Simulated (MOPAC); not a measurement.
**MNDO run of CH5AlClN (SMILES C[NH][AlH][Cl])**

We compute a geometry optimisation of CH5AlClN. 

The calculation is run with MOPAC 23.2.5.

4 further runs of the same task are left out: 1 that didn't finish, 3 set aside as unsound or not needed.

**1. Starting point**

CH5AlClN has 9 atoms, charge 0, and is taken as a singlet. As SMILES, `C[NH][AlH][Cl]`. All atoms were displaced at random from a relaxed shape. The run starts from this shape.

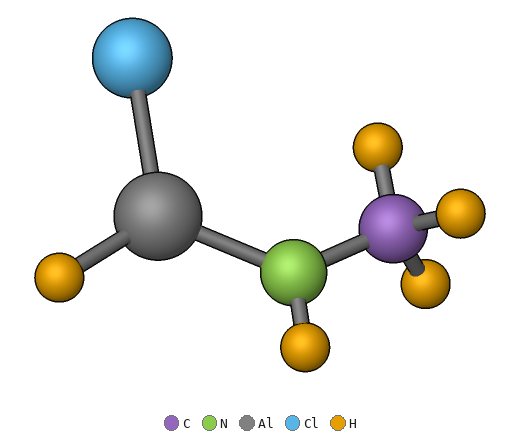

The structure, seen from a chosen angle (carbon purple, nitrogen green, aluminium grey, chlorine blue, hydrogen amber).

**2. A structure relaxation at MNDO**

The input, input.mop:

```
MNDO BONDS GNORM=0.01 MULLIK CYCLES=300 DISP AUX(PRECISION=9) THREADS=1
CH5AlClN optimise
C[NH][AlH][Cl]
C      0.039692     0.772236    -1.021070
N      0.118338    -0.491100    -0.349317
Al    -0.047274    -0.882354     1.360090
Cl    -0.436818     0.731608     2.688366
H      0.978123     1.056065    -1.525801
H     -0.785236     0.792055    -1.766962
H     -0.168577     1.586462    -0.318111
H      0.317998    -1.263761    -0.969351
H      0.101160    -2.348483     1.906285
```

On the command line:

```sh
mopac input.mop
```

input.out:

```text
MOPAC v23.2.5
MNDO CALCULATION RESULTS
[...]
 *  GNORM      - EXIT WHEN GRADIENT NORM DROPS BELOW 0.010
[...]
           Empirical Formula: C H5 N Al Cl  =     9 atoms
      MOLECULAR POINT GROUP   :   Cs
[...]
 CYCLE:     1 TIME:   0.000 TIME LEFT:  2.00D  GRAD.:    78.820 HEAT: -59.74680
[...]
 CYCLE:    43 TIME:   0.000 TIME LEFT:  2.00D  GRAD.:     0.021 HEAT: -66.53983
[...]
     SCF FIELD WAS ACHIEVED
[...]
                              SUM =        -66.53983 KCAL/MOL = FINAL HEAT OF FORMATION
          TOTAL ENERGY            =       -811.39692 EV
          ELECTRONIC ENERGY       =      -2090.53283 EV
          CORE-CORE REPULSION     =       1279.13590 EV
          COSMO AREA              =        124.45 SQUARE ANGSTROMS
          COSMO VOLUME            =        114.26 CUBIC ANGSTROMS
          GRADIENT NORM           =          0.02127          =       0.00709 PER ATOM
          IONIZATION POTENTIAL    =         10.298097 EV
          HOMO LUMO ENERGIES (EV) =        -10.298  0.139
          NO. OF FILLED LEVELS    =         12
          MOLECULAR WEIGHT        =         93.4917         POINT GROUP:  Cs
[...]
                             CARTESIAN COORDINATES
   1    C        0.036760332     0.764772561    -1.018632148
   2    N        0.118718524    -0.489185224    -0.309814492
   3   Al       -0.044238096    -0.859071845     1.345371193
   4   Cl       -0.434626741     0.696203264     2.692658612
   5    H        0.990704750     0.991600304    -1.555331961
   6    H       -0.776820660     0.746123892    -1.784897236
   7    H       -0.170737276     1.609272589    -0.324235089
   8    H        0.303896809    -1.245755150    -0.933131142
   9    H        0.076422440    -2.170758049     1.818675992
           Empirical Formula: C H5 N Al Cl  =     9 atoms
      MOLECULAR POINT GROUP   :   Cs
[...]
              NET ATOMIC CHARGES AND DIPOLE CONTRIBUTIONS
  ATOM NO.   TYPE          CHARGE      No. of ELECS.   s-Pop       p-Pop
    1          C           0.192760        3.8072     1.21313     2.59411
    2          N          -0.544011        5.5440     1.51612     4.02789
    3         Al           0.873457        2.1265     0.85022     1.27633
    4         Cl          -0.399922        7.3999     1.98078     5.41914
    5          H          -0.024093        1.0241     1.02409
    6          H          -0.024092        1.0241     1.02409
    7          H           0.003488        0.9965     0.99651
    8          H           0.139020        0.8610     0.86098
    9          H          -0.216606        1.2166     1.21661
 DIPOLE           X         Y         Z       TOTAL
 POINT-CHG.     0.469    -1.703    -1.796     2.519
 HYBRID         0.055     0.314    -0.764     0.828
 SUM            0.524    -1.388    -2.560     2.959
[...]
 * JOB ENDED NORMALLY *
[...]
```

It took 0.1 s on 1 thread of Arm Neoverse N1, shared host.

Step by step:

```
step  energy from the first frame kept (eV)  largest force (eV/Å)
   0                                 0.0000                2.1984
   2                                -0.2316                1.0061
   4                                -0.2726                1.0006
   6                                -0.2889                0.1846
   8                                -0.2911                0.1118
  10                                -0.2930                0.0456
  12                                -0.2937                0.0425
  14                                -0.2942                0.0376
  16                                -0.2945                0.0279
  18                                -0.2946                0.0042
  20                                -0.2946                0.0022
  22                                -0.2946                0.0008
  24                                -0.2946                0.0006
  26                                -0.2946                0.0007
  28                                -0.2946                0.0013
  30                                -0.2946                0.0023
  32                                -0.2946                0.0006
  34                                -0.2946                0.0004
  36                                -0.2946                0.0005
  38                                -0.2946                0.0004
  40                                -0.2946                0.0012
  42                                -0.2946                0.0005
```

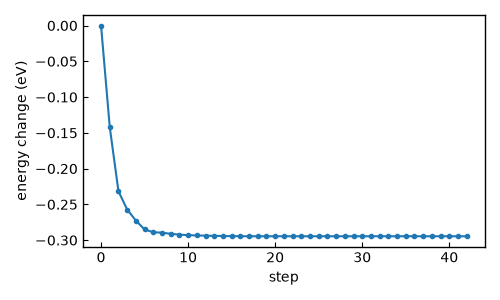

Energy along the run.

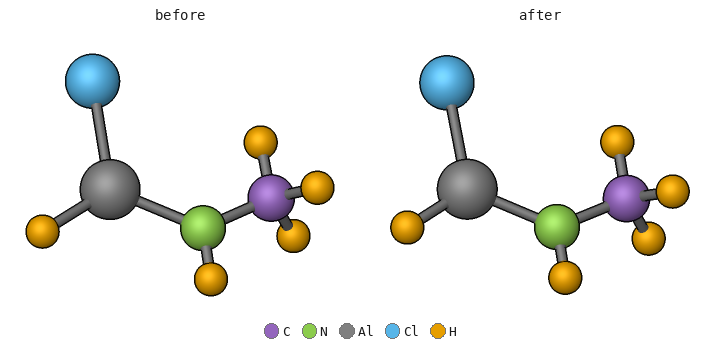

Before and after, at one scale.

After the run. Bond lengths: C1–N2 1.443 Å, N2–Al3 1.704 Å, Al3–Cl4 2.094 Å, C1–H5 1.118 Å, C1–H6 1.118 Å, C1–H7 1.113 Å, N2–H8 0.998 Å, Al3–H9 1.400 Å. Some angles: C1–N2–Al3 131.3°, N2–Al3–Cl4 118.8°, C1–N2–H8 111.3°, Al3–N2–H8 117.4°, N2–C1–H5 111.3°, N2–C1–H6 111.3°, N2–C1–H7 111.3°, N2–Al3–H9 121.6°, Cl4–Al3–H9 119.6°, H5–C1–H6 107.2°.

**3. Outcome**

Level: MNDO.

```
               quantity           value
total energy at the end    -29.81829 Eh
          dipole moment          2.96 D
            HOMO energy       -10.30 eV
            LUMO energy         0.14 eV
          HOMO–LUMO gap        10.44 eV
      heat of formation  -66.5 kcal/mol
```

In words: At the final geometry: Bond lengths: C1–N2 1.443 Å, N2–Al3 1.704 Å, Al3–Cl4 2.094 Å, C1–H5 1.118 Å, C1–H6 1.118 Å, C1–H7 1.113 Å, N2–H8 0.998 Å, Al3–H9 1.400 Å. Some angles: C1–N2–Al3 131.3°, N2–Al3–Cl4 118.8°, C1–N2–H8 111.3°, Al3–N2–H8 117.4°, N2–C1–H5 111.3°, N2–C1–H6 111.3°, N2–C1–H7 111.3°, N2–Al3–H9 121.6°, Cl4–Al3–H9 119.6°, H5–C1–H6 107.2°. The optimisation took 42 steps and changed the energy by -0.295 eV.
